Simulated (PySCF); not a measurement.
NMR shielding calculation of C$_{5}$H$_{12}$Si$_{2}$

System: C$_{5}$H$_{12}$Si$_{2}$.
Method: GIAO PBE0/pcSseg-1 NMR shielding, non-relativistic, gas phase (PySCF 2.14.0).

The geometry comes from this level: GFN2-xTB, MD frame at 625 fs, 300 K. It belongs to a series of runs on one base structure; here: MD frame at 625 fs, 300 K. Figures and captions count atoms from 1; the log counts them from 0 in places.

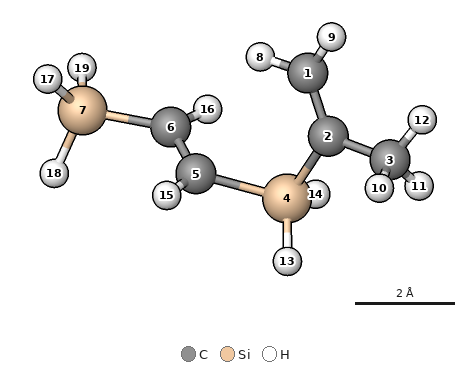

**Figure 1.** The input geometry (ball-and-stick view, seen at a tilt; atoms are numbered from 1 in the order of the input). Bond lengths as drawn: C–C 1.34 to 1.48 Å, C–H 1.05 to 1.10 Å, C–Si 1.83 to 1.92 Å and H–Si 1.41 to 1.50 Å.

The input
```
{"job": {"kind": "nmr", "xc": "PBE0", "basis": "pcSseg-1", "pop": false}, "charge": 0, "multiplicity": 1}
C     -0.885000     1.415500     0.299700
C     -1.345700     0.143300     0.228400
C     -2.781300    -0.129400    -0.007300
Si    -0.298300    -1.389400     0.553400
C      1.400100    -0.834300    -0.154300
C      2.255300    -0.171800     0.631200
Si     4.021100     0.106800     0.249400
H      0.190200     1.609700     0.409900
H     -1.475600     2.292900     0.145100
H     -2.968900    -0.393000    -1.061600
H     -3.132700    -0.854200     0.675900
H     -3.418800     0.731200     0.182300
H     -0.664800    -2.406100    -0.378300
H     -0.332300    -1.735300     2.014300
H      1.636400    -1.018200    -1.158900
H      1.852100    -0.054100     1.635500
H      4.360800     1.043600    -0.769000
H      4.596400    -1.250300     0.103400
H      4.519200     0.593900     1.475500
```

The first line tells a small driver script what to run in PySCF; the rest is the geometry in Å.

Machine: 1 CPU thread, shared host.

Launched with:
```bash
OMP_NUM_THREADS=1 python <driver script> task.json out
```

Log
```
coarse grid: 16120 points
cycle   1  E = -776.0196534698  dE =  4.926e-01  |g| = 4.449e-01  |ddm| = 3.858e+00
cycle   2  E = -776.0078922912  dE =  1.176e-02  |g| = 4.917e-01  |ddm| = 9.305e-01
cycle   3  E = -776.0744338450  dE = -6.654e-02  |g| = 3.332e-02  |ddm| = 5.463e-01
cycle   4  E = -776.0745946729  dE = -1.608e-04  |g| = 2.490e-02  |ddm| = 5.294e-02
cycle   5  E = -776.0747333646  dE = -1.387e-04  |g| = 8.424e-03  |ddm| = 2.488e-02
cycle   6  E = -776.0747516425  dE = -1.828e-05  |g| = 2.266e-03  |ddm| = 9.386e-03
cycle   7  E = -776.0747529577  dE = -1.315e-06  |g| = 2.000e-04  |ddm| = 2.113e-03
final grid: 144360 points
cycle   8  E = -776.1154461367  dE = -3.048e-05  |g| = 7.373e-03  |ddm| = 2.487e-02
cycle   9  E = -776.1154417385  dE =  4.398e-06  |g| = 8.341e-03  |ddm| = 1.501e-02
cycle  10  E = -776.1154606402  dE = -1.890e-05  |g| = 8.358e-04  |ddm| = 8.468e-03
cycle  11  E = -776.1154607792  dE = -1.391e-07  |g| = 3.606e-04  |ddm| = 9.042e-04
cycle  12  E = -776.1154608130  dE = -3.372e-08  |g| = 6.638e-05  |ddm| = 3.686e-04
cycle  13  E = -776.1154608141  dE = -1.098e-09  |g| = 2.083e-05  |ddm| = 9.139e-05
cycle  14  E = -776.1154608142  dE = -1.048e-10  |g| = 5.411e-06  |ddm| = 2.156e-05
```

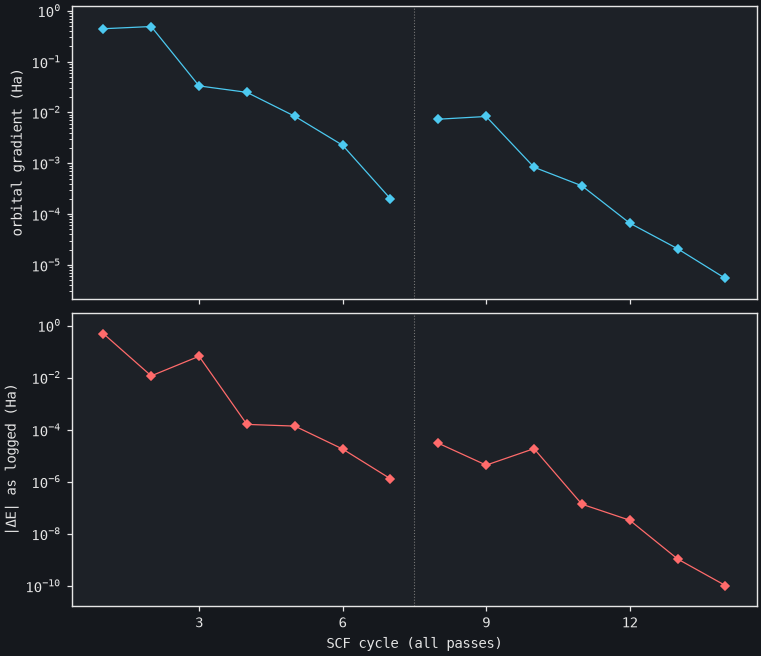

**Figure 2.** Convergence of the self-consistent field: orbital gradient and size of the energy change against the SCF cycle. The dotted line marks the change from a coarse to the final integration grid. The first 7 cycles use a coarse grid, the final grid takes over at cycle 8, and the field converges after 14 cycles in all.

```
converged SCF energy = -776.1154608142

GIAO shielding tensors (ppm)
atom      isotropic    diamagn.    paramagn.     s11        s22        s33       span
  0 C       42.624     257.421    -214.796    -76.821     51.007    153.687    230.508
  1 C       36.386     262.607    -226.221    -81.701      7.341    183.518    265.219
  2 C      162.807     244.682     -81.874    146.889    155.009    186.524     39.635
  3 Si     400.860     884.317    -483.457    369.942    394.660    437.979     68.037
  4 C       11.900     263.433    -251.533   -126.921     -3.428    166.049    292.970
  5 C       34.111     258.125    -224.014    -93.720     30.051    166.002    259.722
  6 Si     446.681     879.973    -433.292    428.199    438.041    473.803     45.604
  7 H       25.543      35.391      -9.848     22.849     24.725     29.057      6.208
  8 H       25.251      32.999      -7.748     22.032     25.483     28.239      6.208
  9 H       29.282      28.328       0.954     25.572     27.148     35.125      9.553
 10 H       30.651      29.362       1.290     26.229     30.129     35.596      9.366
 11 H       29.664      28.985       0.679     25.767     28.216     35.008      9.241
 12 H       27.541      31.937      -4.396     24.326     26.396     31.901      7.574
 13 H       26.743      30.338      -3.594     23.960     24.932     31.337      7.377
 14 H       24.606      36.192     -11.586     18.634     26.072     29.111     10.477
 15 H       24.919      34.831      -9.911     20.856     23.188     30.714      9.858
 16 H       28.048      28.812      -0.764     24.931     26.267     32.946      8.014
 17 H       27.373      27.125       0.248     23.630     26.371     32.118      8.489
 18 H       28.435      28.689      -0.254     25.083     27.053     33.170      8.087
```

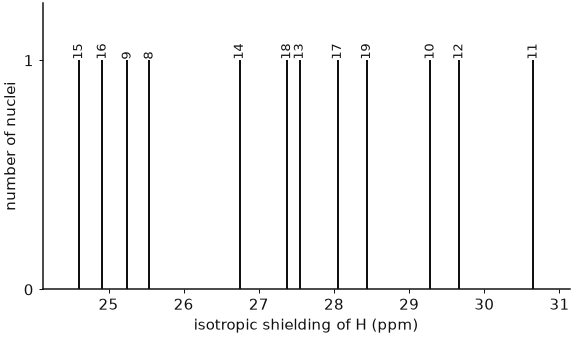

**Figure 3.** Isotropic shieldings of the hydrogen nuclei in this fixed geometry, labelled by atom number; shielding grows to the right, so chemical shift grows to the left. The least shielded is H15 (24.6 ppm), the most shielded H11 (30.7 ppm).

Key numbers

- outcome: converged
- total energy: −776.115461 hartree
- HOMO: −7.20 eV
- LUMO: −0.87 eV
- dipole moment: 1.04 D
- isotropic shielding, C: 11.9 to 162.8 ppm
- isotropic shielding, Si: 400.9 to 446.7 ppm
- isotropic shielding, H: 24.6 to 30.7 ppm
- wall time: 69 s
- peak memory: 0.91 GiB

Hardware: one thread of AMD EPYC. The machine was shared with other jobs.
